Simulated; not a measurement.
# How settings change the result for random alloy of the diamond Si-Ge line, x = 0.375 (64 atoms), part 4 of 4

Aim: see how far forces, energy, pressure and gap of random alloy of the diamond Si-Ge line, x = 0.375 (64 atoms) move when the settings change, and what each change costs. A setting counts as converged where the r.m.s. difference of forces stays under 1 % of the r.m.s. force.

Kohn-Sham DFT, PBE, PAW (set soft_2), plane waves.

The cell: 24 Ge and 40 Si. The host structure and its lattice constant were typed by rule, without a check against the phase diagram. Only the Γ point is sampled in the main run, in a cell whose shortest periodic width is 11 Å.

So far. Step 8 (Cutoff 600 eV): Forces differ from the reference by 0.061 meV/Å r.m.s., 0.016 % of their size, well within a tolerance of 1 %; the energy by -0.55 meV/atom. Step 9 (Other settings): Forces differ from the reference by 5.1 meV/Å r.m.s., 1.3 % of their size; the gap by +0.0073 eV. It took 69 s and 10 cycles; the reference's time can't be set against it, since the two runs asked for unlike analyses.

## (11) What the reference run shows

The comparisons rest on this run, so its electronic structure is set out here.

Length of the force by element:

| element | coordination | atoms | mean length of the force (eV/Å) | spread | least | most |
| --- | --- | --- | --- | --- | --- | --- |
| Ge | all | 24 | 0.666 | 0.371 | 0.120 | 1.67 |
| Si | all | 40 | 0.551 | 0.210 | 0.145 | 1.09 |

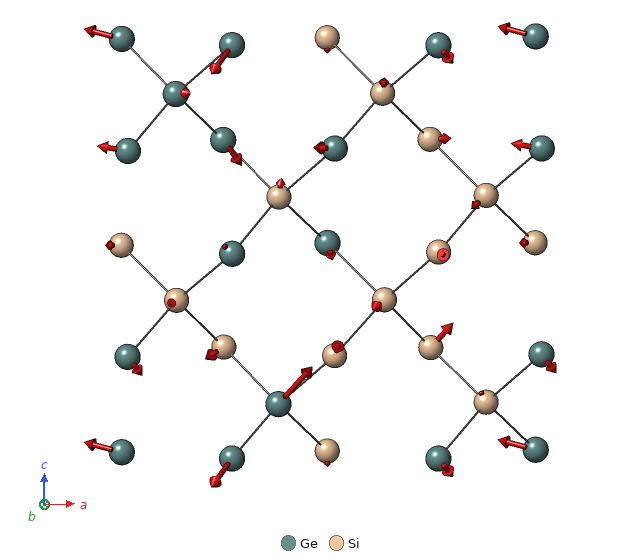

Forces as arrows; the longest in the cell is 1.67 eV/Å. Drawn is a slice 5 Å thick, seen along the normal of the ac plane. Bonds to atoms that aren't drawn are left out.

Intrinsic-atomic-orbital charges by element:

| element | coordination | atoms | mean charge (e) | spread | least | most |
| --- | --- | --- | --- | --- | --- | --- |
| Ge | all | 24 | -0.0516 | 0.0231 | -0.0874 | 0.0156 |
| Si | all | 40 | 0.031 | 0.0211 | -0.0079 | 0.0857 |

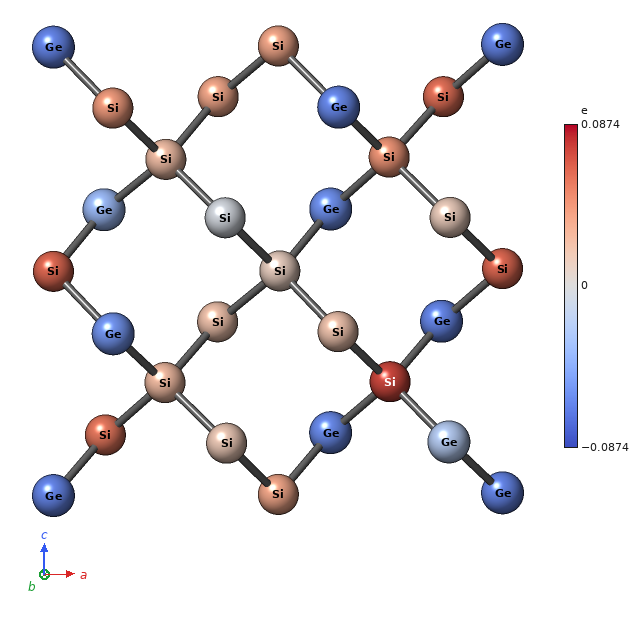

Atoms coloured by intrinsic-atomic-orbital charge. Drawn is a slice 5 Å thick, seen along the normal of the ac plane.

Charge against the make-up of the first shell:

| Si neighbours of Ge | atoms | mean charge (e) |
| --- | --- | --- |
| 0 | 1 | 0.016 |
| 1 | 2 | -0.015 |
| 2 | 4 | -0.034 |
| 3 | 14 | -0.06 |
| 4 | 3 | -0.084 |

Density of states as counts of states in windows of 1 eV (from the Fermi level), total and the larger projections:

| from (eV) | to (eV) | total | Si p | Ge p | Si s | Ge s |
| --- | --- | --- | --- | --- | --- | --- |
| -10 | -9 | 10.7 | 1.6 | 1.1 | 6.5 | 1.4 |
| -9 | -8 | 21.6 | 4.9 | 3.0 | 6.8 | 6.8 |
| -8 | -7 | 21.2 | 6.1 | 3.9 | 9.2 | 1.9 |
| -7 | -6 | 5.8 | 2.0 | 1.1 | 1.2 | 1.4 |
| -6 | -5 | 19.3 | 6.1 | 3.9 | 6.9 | 2.3 |
| -5 | -4 | 7.0 | 2.5 | 1.2 | 1.9 | 1.4 |
| -4 | -3 | 54.7 | 31.3 | 18.7 | 3.2 | 1.0 |
| -3 | -2 | 18.8 | 12.0 | 6.7 | 0.0 | 0.0 |
| -2 | -1 | 55.5 | 34.2 | 20.8 | 0.0 | 0.0 |
| -1 | 0 | 5.1 | 2.9 | 2.0 | 0.0 | 0.0 |
| 0 | 1 | 24.0 | 8.7 | 4.0 | 5.0 | 3.9 |
| 1 | 2 | 12.7 | 4.4 | 2.4 | 3.5 | 1.6 |
| 2 | 3 | 37.5 | 15.2 | 8.2 | 5.3 | 2.8 |
| 3 | 4 | 18.7 | 8.9 | 4.7 | 0.6 | 0.2 |

The curve was stored every 0.100 eV, coarse against its broadening of 0.08 eV, so these counts are rough.

With fixed occupations the program's Fermi level is the highest filled level.

Between -25 and -10 eV lie 275 more states.

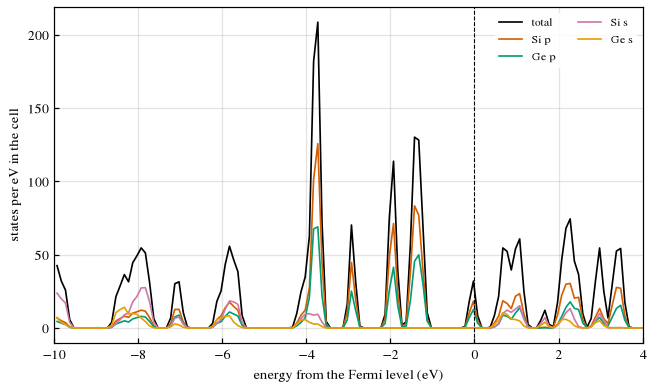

Total and projected density of states, with the broadening of the input.

The levels nearest the highest filled one (over half full), pooled over k-points and spins:

| level less the highest filled one (eV) | occupation |
| --- | --- |
| -1.24 | 2 |
| -1.23 | 2 |
| -1.22 | 2 |
| -0.0682 | 2 |
| -0.0628 | 2 |
| 0 | 2 |
| 0.532 | 0 |
| 0.662 | 0 |
| 0.680 | 0 |
| 0.692 | 0 |
| 0.717 | 0 |
| 0.761 | 0 |

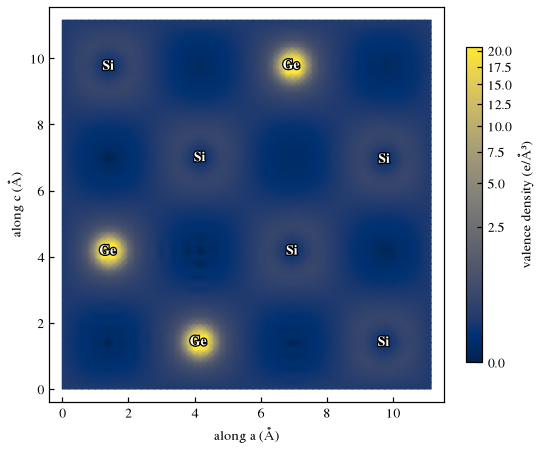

Valence density in the ac plane at fractional y = 0.000, with atoms of Ge and Si within 0.2 Å of it. It is the smooth field of the valence electrons, not physical close to the nuclei. The map starts off the cell's origin, so that atoms lie inside it. The colour scale is stretched toward low values.

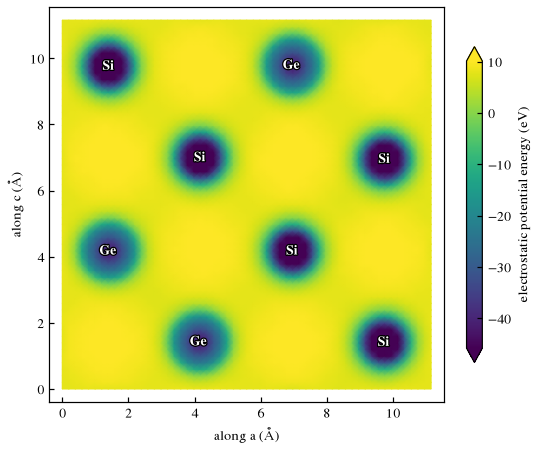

Electrostatic potential energy in the ac plane at fractional y = 0.000, with atoms of Ge and Si within 0.2 Å of it. With pseudopotentials it is smooth inside the atoms' cores, unlike the true potential. The map starts off the cell's origin, so that atoms lie inside it.

Mean intrinsic-atomic-orbital charges: Ge -0.05, Si +0.03 e. Charges this small depend on the projection, at times even in sign. The charge on Ge changes by -0.024 e for each Si neighbour that takes the place of another kind, on average. The largest share in the top eV of filled states is Si p (59 % of the projected weight), and in the lowest eV of empty states Si p (40 % of the projected weight).

## (12) Structure statistics

These statistics describe the geometry on which the runs were made.

Density 3.43 g/cm³, 21.70 Å³ an atom.

g(r), total and by pair (bins of 0.2 Å):

| r (Å) | total | Si-Si | Si-Ge | Ge-Ge |
| --- | --- | --- | --- | --- |
| 2.30 | 1.68 | 1.97 | 1.43 | 1.72 |
| 2.50 | 4.25 | 3.74 | 4.88 | 3.56 |
| 2.70 | 0.00 | 0.00 | 0.00 | 0.00 |
| 2.90 | 0.00 | 0.00 | 0.00 | 0.00 |
| 3.10 | 0.00 | 0.00 | 0.00 | 0.00 |
| 3.30 | 0.00 | 0.00 | 0.00 | 0.00 |
| 3.50 | 0.00 | 0.00 | 0.00 | 0.00 |
| 3.70 | 0.00 | 0.00 | 0.00 | 0.00 |
| 3.90 | 6.52 | 6.43 | 6.64 | 6.56 |
| 4.10 | 0.12 | 0.17 | 0.11 | 0.00 |
| 4.30 | 0.00 | 0.00 | 0.00 | 0.00 |
| 4.50 | 0.78 | 0.69 | 0.80 | 0.92 |
| 4.70 | 4.07 | 4.21 | 3.94 | 4.10 |
| 4.90 | 0.00 | 0.00 | 0.00 | 0.00 |
| 5.10 | 0.00 | 0.00 | 0.00 | 0.00 |
| 5.30 | 0.00 | 0.00 | 0.00 | 0.00 |
| 5.50 | 1.34 | 1.29 | 1.37 | 1.36 |
| 5.70 | 0.32 | 0.35 | 0.33 | 0.24 |
| 5.90 | 0.01 | 0.00 | 0.02 | 0.00 |
| 6.10 | 2.79 | 2.71 | 2.94 | 2.55 |
| 6.30 | 0.00 | 0.00 | 0.00 | 0.00 |
| 6.50 | 0.00 | 0.00 | 0.00 | 0.00 |
| 6.70 | 0.43 | 0.48 | 0.38 | 0.46 |
| 6.90 | 4.01 | 3.81 | 4.30 | 3.58 |
| 7.10 | 0.12 | 0.15 | 0.11 | 0.07 |
| 7.30 | 2.51 | 2.52 | 2.45 | 2.66 |
| 7.50 | 0.00 | 0.00 | 0.00 | 0.00 |
| 7.70 | 0.00 | 0.01 | 0.00 | 0.00 |

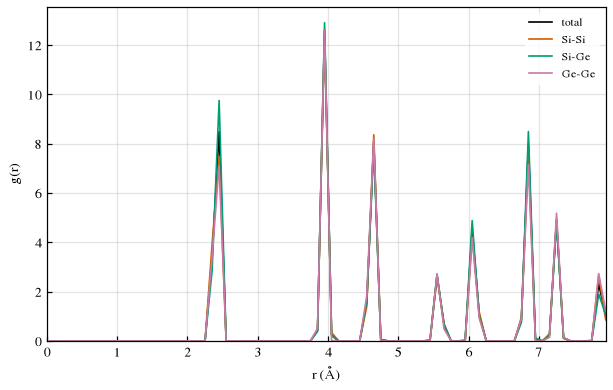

Pair distribution functions.

Bonds by pair of elements; cutoffs follow the first minimum of g(r), held within bounds set by covalent radii, and pairs that aren't listed don't count as bonded:

| pair A-B | cutoff (Å) | bonds | mean length (Å) | spread (Å) | shortest (Å) | B about A | A about B |
| --- | --- | --- | --- | --- | --- | --- | --- |
| Si-Si | 2.83 | 48 | 2.41 | 0.027 | 2.35 | 2.4 | 2.4 |
| Si-Ge | 2.83 | 64 | 2.42 | 0.023 | 2.37 | 1.6 | 2.67 |
| Ge-Ge | 2.83 | 16 | 2.41 | 0.036 | 2.32 | 1.33 | 1.33 |

How many atoms have how many bonded neighbours:

| element | mean | 4 |
| --- | --- | --- |
| Ge | 4 | 24 |
| Si | 4 | 40 |

Bond angles, per cent of each kind in bins of 5°:

| angle (°) | Ge-Si-Si | Si-Si-Si | Ge-Ge-Si | Si-Ge-Si | Ge-Si-Ge |
| --- | --- | --- | --- | --- | --- |
| 105–110 | 72.9 | 74.1 | 59.4 | 76.6 | 70.3 |
| 110–115 | 27.1 | 25.9 | 40.6 | 23.4 | 29.7 |

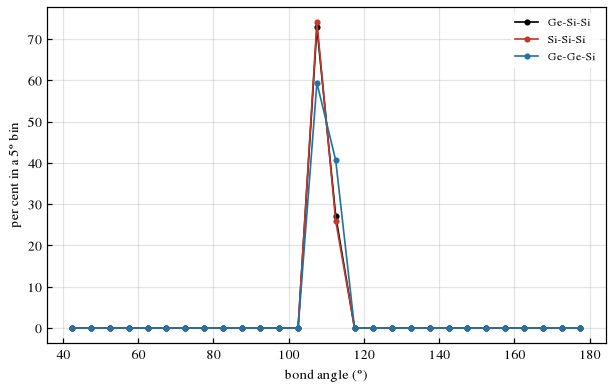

Distributions of the most common bond angles.

Bond angles (no mean is given where the spread exceeds 20°):

| angle | count | mean (°) | spread (°) |
| --- | --- | --- | --- |
| Ge-Si-Si | 118 | 109 | 0.9 |
| Si-Si-Si | 85 | 110 | 1 |
| Ge-Ge-Si | 64 | 110 | 1.1 |
| Si-Ge-Si | 64 | 109 | 0.9 |
| Ge-Si-Ge | 37 | 110 | 0.9 |

Rings of the network by King's shortest-path rule, up to 12 atoms, one path for each pair of neighbours; H, halogens, alkali and alkaline-earth atoms are left out, and the last column divides by all other atoms, bonded or not:

| ring size (atoms) | rings | per network atom |
| --- | --- | --- |
| 6 | 128 | 2 |

First main peaks of g(r), for some of the pairs, lie near 2.41 Å (Si-Si), 2.42 Å (Si-Ge) and 2.41 Å (Ge-Ge). By these cutoffs all Ge atoms have 4 and all Si atoms have 4 bonded neighbours. The Ge-Si-Si angle averages 109° with a spread of 0.9°. All rings counted have 6 atoms.

A closer look about Ge28, whose charge lies farthest from its element's mean: 10 atoms, nearest first, numbered in the order of the input, with positions taken from that point.

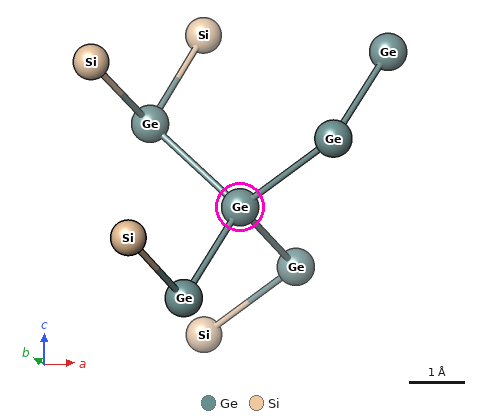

The atoms of the table, within 3.9 Å (arrows a, b, c point along x, y, z); some may hide others; the central atom is ringed.

| atom | x | y | z | distance (Å) | bonds | intrinsic-atomic-orbital charge (e) | Fx | Fy | Fz (eV/Å) |
| --- | --- | --- | --- | --- | --- | --- | --- | --- | --- |
| Ge28 | 0.00 | 0.00 | 0.00 | 0.00 | 4 | 0.02 | 0.26 | -0.37 | 0.05 |
| Ge1 | -1.36 | 1.38 | 1.38 | 2.37 | 4 | -0.06 | -0.96 | 0.52 | 0.23 |
| Ge13 | 1.38 | 1.40 | -1.37 | 2.39 | 4 | -0.05 | 0.48 | 0.30 | -0.66 |
| Ge27 | -1.39 | -1.38 | -1.41 | 2.41 | 4 | -0.03 | -0.71 | 0.07 | 0.12 |
| Ge23 | 1.42 | -1.37 | 1.43 | 2.44 | 4 | -0.04 | -0.67 | -1.25 | -0.70 |
| Ge24 | 2.77 | -0.03 | 2.77 | 3.91 | 4 | -0.06 | 1.03 | 0.86 | 0.99 |
| Si2 | -0.02 | 2.80 | 2.73 | 3.92 | 4 | 0.06 | 0.73 | -0.44 | 0.67 |
| Si62 | -2.76 | -2.79 | -0.02 | 3.93 | 4 | 0.06 | -0.53 | -0.16 | -0.14 |
| Si10 | -0.01 | 2.78 | -2.79 | 3.94 | 4 | 0.02 | -0.02 | 0.35 | -0.41 |
| Si56 | -2.79 | 0.02 | 2.79 | 3.94 | 4 | 0.06 | -0.05 | 0.08 | 0.11 |

The column of bonds counts only the pairs Si-Si within 2.83 Å, Si-Ge within 2.83 Å, Ge-Ge within 2.83 Å; other neighbours, such as metal atoms beside each other in a compound, aren't counted, and periodic images can show an atom twice.

## (13) Outcome

- free energy per atom: -2007.8552 eV/atom
- density: 3.428 g/cm³
- pressure: 0.09266 GPa
- r.m.s. force component: 0.3808 eV/Å
- gap (highest filled to lowest empty level): 0.5321 eV
- wall time of the 8 DFT runs: 15 min

**Reading.** Tightening the reference moves its forces by 0.016 % with a cutoff of 600 eV and 2.7 % with the k-mesh 2×2×2, so it isn't converged in k-sampling. Of the other numerical variants, cutoff 350 eV (0.14 %) stays within 1 % of the reference. Among the changes of functional, dispersion, potentials or spin set against this reference that can be judged, functional HSE06 moves the forces most, by 24 meV/Å r.m.s. (6.3 %). Left aside here: crystal.symmetry.detect = false, hamiltonian.pseudopotentials.kind = "paw" and hamiltonian.pseudopotentials.source = "jth" (5.1 meV/Å). The gap changes by +0.63 eV with HSE06.

The highest filled and lowest empty levels differ by 0.532 eV (at Γ alone); a semilocal functional tends to put such gaps too low. Counting bonds as in the table, all Ge atoms have 4 and all Si atoms have 4 bonded neighbours.

**Limits.** The geometry was built by rule, was displaced at random and isn't relaxed at this level: its force components are 0.38 eV/Å r.m.s.

Wall times in the study that this comes from, which may hold more runs than are used here (SCF and DOS, Si5Ge3, 64 atoms), all on 4 threads of Arm Neoverse V2, shared host:

| level | k-mesh | cutoff | runs | wall time |
| --- | --- | --- | --- | --- |
| PBE | 1×1×1 | 420 eV | 1 | 19 s |
| PBE | 2×2×2 | 420 eV | 1 | 2.8 min |
| HSE06 | 1×1×1 | 420 eV | 2 | 4.6 to 4.7 min each |
| PBE | 1×1×1 | 1080 eV | 2 | 69 to 72 s each |
| PBE | 1×1×1 | 350 eV | 1 | 14 s |
| PBE | 1×1×1 | 600 eV | 1 | 26 s |

[Hosts, paths, dates, database ids (printed as entryN), source tags and the programs' standing remarks are cut or masked in the printed files.]
